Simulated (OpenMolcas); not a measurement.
**C3H4F2 (SMILES C/C(F)=C\F), step by step**

We compute a series of 9 runs (UHF/6-31G*, CASSCF(2,2)/6-31G*, CASPT2(2,2)/6-31G*, CASPT2[IPEA 0](2,2)/6-31G*, SC-NEVPT2(2,2)/6-31G*, PC-NEVPT2(2,2)/6-31G*, MC-PDFT[tPBE](2,2)/6-31G*, MC-PDFT[ftPBE](2,2)/6-31G*, and more) of C3H4F2. 

The results are computed with OpenMolcas 26.06.

### Step 1. Starting point

C3H4F2 has 9 atoms, charge 0, and is taken as a singlet. SMILES: `C/C(F)=C\F`. One bond was lengthened or shortened from a relaxed shape.

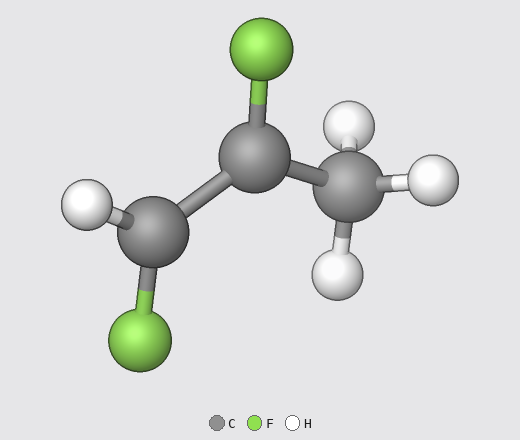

Viewed from a chosen angle; carbon grey, fluorine green, hydrogen white.

### Step 2. The energy at UHF/6-31G(d) (spherical functions) (run 1)

The input, step1.input:

```
&GATEWAY
 BasLib = $CurrDir
 Coord
 9
 angstrom
 C        0.014583      -1.035830      -0.820196
 C        0.561783       0.063570      -0.002196
 F        1.902083       0.176370      -0.045896
 C       -0.190800       1.061800       0.864700
 F       -1.525900       1.018200       0.962800
 H       -1.070717      -1.064330      -0.736396
 H        0.422483      -1.994930      -0.489896
 H        0.287183      -0.900330      -1.870396
 H        0.276900       1.847900       1.441900
 Basis = 6-31Gs
 Group = NoSym

&SEWARD

&SCF
 UHF
 Scramble = 0.25
 PrOrbitals = 0
```

The basis set 6-31G* is read from a file made from the Basis Set Exchange's data (not shown).

The run is started by

```console
$ export MOLCAS_MEM=1860
$ pymolcas step1.input > step1.log
```

The program printed:

```text
--- Start Module: gateway ---
[...]
--- Stop Module: gateway /rc=_RC_ALL_IS_WELL_ ---
--- Start Module: seward ---
[...]
      Basis functions           78
--- Stop Module: seward /rc=_RC_ALL_IS_WELL_ ---
[...]
--- Start Module: scf ---
[...]
       Convergence after  27 Iterations
[...]
::    Total SCF energy                               -314.7342915067
[...]
      Total spin, S                                     0.3831852697
[...]
      Total electronic charge=   40.000000
      Total            charge=   -0.000000
[...]
      Dipole Moment (debye):
      Origin of the operator (angstrom)=    0.1498    0.2774    0.2084
                   X= -8.7651E-02               Y= -4.0853E-01               Z= -3.1553E-01           Total=  5.2358E-01
      Quadrupole Moment (debye*angstrom):
[...]
--- Stop Module: scf /rc=_RC_ALL_IS_WELL_ ---
[...]
```

Wall time 6.9 s (1 thread of Arm Neoverse V2, shared host); peak memory 0.43 GiB.

### Step 3. A single-point energy at CASSCF(2,2)/6-31G(d) (spherical functions) (run 2)

The input, step2.inp:

```
* C3H4F2 CASSCF
>>> EXPORT MOLCAS_PRINT=2

&GATEWAY
 BasLib
 $CurrDir
 Coord
 9
 angstrom
 C        0.014583      -1.035830      -0.820196
 C        0.561783       0.063570      -0.002196
 F        1.902083       0.176370      -0.045896
 C       -0.190800       1.061800       0.864700
 F       -1.525900       1.018200       0.962800
 H       -1.070717      -1.064330      -0.736396
 H        0.422483      -1.994930      -0.489896
 H        0.287183      -0.900330      -1.870396
 H        0.276900       1.847900       1.441900
 Basis
 6-31Gs
 Group
 NoSym

&SEWARD

&RASSCF
 FileOrb
 $CurrDir/step1.UnaOrb
 Spin
 1
 Nactel
 2 0 0
 Inactive
 19
 Ras2
 2
 OrbListing
 NoCore
```

The basis set 6-31G* is read from a file made from the Basis Set Exchange's data (not shown).

The run is started by

```console
$ export MOLCAS_MEM=1860
$ pymolcas step2.inp > step2.log
```

The program printed:

```text
--- Start Module: gateway ---
[...]
--- Stop Module: gateway /rc=_RC_ALL_IS_WELL_ ---
--- Start Module: seward ---
[...]
      Basis functions           78
--- Stop Module: seward /rc=_RC_ALL_IS_WELL_ ---
[...]
--- Start Module: rasscf ---
[...]
      Number of active orbitals                  2
[...]
      Spin quantum number                      0.0
[...]
      Active orbitals                            2
[...]
      Number of CSFs                             3
[...]
      Number of root(s) required                 1
[...]
      Convergence after  9 iterations
[...]
      printout of CI-coefficients larger than  0.05 for root  1
      energy=    -314.761626
      conf/sym  11     Coeff  Weight
             1  20   0.96155 0.92458
             3  02  -0.27462 0.07542
      Natural orbitals and occupation numbers for root  1
      sym 1:   1.849162   0.150838
      ************************************************************************************************************************
      *                                                    Final results                                                     *
[...]
::    RASSCF root number  1 Total energy:   -314.76162621
[...]
      Total electronic charge=   40.000000
      Total            charge=   -0.000000
[...]
      Dipole Moment (debye):
      Origin of the operator (angstrom)=    0.1498    0.2774    0.2084
                   X= -7.9544E-02               Y= -4.3402E-01               Z= -3.3656E-01           Total=  5.5495E-01
      Quadrupole Moment (debye*angstrom):
[...]
--- Stop Module: rasscf /rc=_RC_ALL_IS_WELL_ ---
[...]
```

Wall time 4.8 s (1 thread of Arm Neoverse V2, shared host); peak memory 0.44 GiB.

Runs 3 to 8 aren't shown in full; the table further down has their settings and results.

### Step 4. A single-point energy at MRCI(2,2)/6-31G(d) (spherical functions) (run 9)

The input, step9.input:

```
>>> EXPORT MOLCAS_PRINT=2
&GATEWAY
BasLib=$CurrDir
Coord
9
angstrom
C        0.014583      -1.035830      -0.820196
C        0.561783       0.063570      -0.002196
F        1.902083       0.176370      -0.045896
C       -0.190800       1.061800       0.864700
F       -1.525900       1.018200       0.962800
H       -1.070717      -1.064330      -0.736396
H        0.422483      -1.994930      -0.489896
H        0.287183      -0.900330      -1.870396
H        0.276900       1.847900       1.441900
Basis=6-31Gs
Group=NoSym
&SEWARD
&RASSCF
FileOrb=$CurrDir/step2.RasOrb
Spin=1
Nactel=2 0 0
Inactive=19
Ras2=2
OrbListing=NoCore
&MOTRA
LumOrb
Frozen=5
&GUGA
Electrons=30
Spin=1
Inactive=14
Active=2
CIAll=1
&MRCI
SDCI
```

The basis set 6-31G* is read from a file made from the Basis Set Exchange's data (not shown).

The run is started by

```console
$ export MOLCAS_MEM=1860
$ pymolcas step9.input > step9.log
```

The program printed:

```text
--- Start Module: gateway ---
[...]
--- Stop Module: gateway /rc=_RC_ALL_IS_WELL_ ---
[...]
      Basis functions           78
[...]
      Number of active orbitals                  2
[...]
      Spin quantum number                      0.0
[...]
      Active orbitals                            2
[...]
      Number of CSFs                             3
[...]
      Number of root(s) required                 1
[...]
      Convergence after  4 iterations
[...]
      printout of CI-coefficients larger than  0.05 for root  1
      energy=    -314.761626
      conf/sym  11     Coeff  Weight
             1  20   0.96155 0.92458
             3  02  -0.27462 0.07542
      Natural orbitals and occupation numbers for root  1
      sym 1:   1.849163   0.150837
      ************************************************************************************************************************
      *                                                    Final results                                                     *
[...]
::    RASSCF root number  1 Total energy:   -314.76162621
[...]
      Dipole Moment (debye):
      Origin of the operator (angstrom)=    0.1498    0.2774    0.2084
                   X= -7.9539E-02               Y= -4.3405E-01               Z= -3.3658E-01           Total=  5.5499E-01
      Quadrupole Moment (debye*angstrom):
[...]
      *** WARNING: Default frozen orbitals is overwritten by user input.
      *** Default values:   5
[...]
--- Start Module: guga ---
[...]
--- Stop Module: guga /rc=_RC_ALL_IS_WELL_ ---
--- Start Module: mrci ---
[...]
       (But an ACPF correction will be computed)
       USE THE DEFAULT ACPF G-VALUE GFAC=   6.6666666666666666E-002
[...]
                      CI ENERGY:  -315.38364759
[...]
                ACPF CORRECTION:    -0.09111591
[...]
      Total electronic charge=   40.000000
      Total            charge=    0.000000
[...]
     ACPF CORRECTION:     -0.09111591
[...]
  CI State   1     Total energy:   -315.38364759     QDav:     -0.09865645     QACPF:     -0.09111591
[...]
--- Stop Module: mrci /rc=_RC_ALL_IS_WELL_ ---
[...]
```

It took 40 s on 1 thread of Arm Neoverse V2, shared host; peak memory 0.44 GiB.

### Step 5. The series

```csv
run,level,scramble,active rule,energy (Eh),dipole moment (D) of the reference,wall time
1,UHF/6-31G* (spherical functions),0.25,–,-314.734292,0.52,6.9 s
2,"CASSCF(2,2)/6-31G* (spherical functions)",–,uhf natural orbitals,-314.761626,0.55,4.8 s
3,"CASPT2(2,2)/6-31G* (spherical functions)",–,uhf natural orbitals,-315.451960,0.55,4.8 s
4,"CASPT2[IPEA 0](2,2)/6-31G* (spherical functions)",–,uhf natural orbitals,-315.455336,0.55,4.8 s
5,"SC-NEVPT2(2,2)/6-31G* (spherical functions)",–,uhf natural orbitals,-315.452924,0.55,4.5 s
6,"PC-NEVPT2(2,2)/6-31G* (spherical functions)",–,uhf natural orbitals,-315.453081,0.55,4.5 s
7,"MC-PDFT[tPBE](2,2)/6-31G* (spherical functions)",–,uhf natural orbitals,-315.949235,0.55,5.1 s
8,"MC-PDFT[ftPBE](2,2)/6-31G* (spherical functions)",–,uhf natural orbitals,-316.063587,0.55,5.1 s
9,"MRCI(2,2)/6-31G* (spherical functions)",–,uhf natural orbitals,-315.383648,0.55,40 s
```

### Step 6. Summary of results

| quantity | value |
| --- | --- |
| run 9, MRCI(2,2)/6-31G*: total energy | -315.38365 Eh |
| run 9, MRCI(2,2)/6-31G*: dipole moment (CASSCF density) | 0.55 D |

**Reading.** Below the UHF energy at the same shape and in the same basis (6-31G*): CASSCF(2,2) -27.3 mEh; CASPT2(2,2) -717.7 mEh; CASPT2[IPEA 0](2,2) -721.0 mEh; SC-NEVPT2(2,2) -718.6 mEh; PC-NEVPT2(2,2) -718.8 mEh; MRCI(2,2) -649.4 mEh. Active-space methods hold only the correlation inside their space unless a perturbation or CI step follows. Spin contamination of the reference: run 1 ⟨S²⟩ = 0.53. All runs together took 81 s, the longest 40 s.
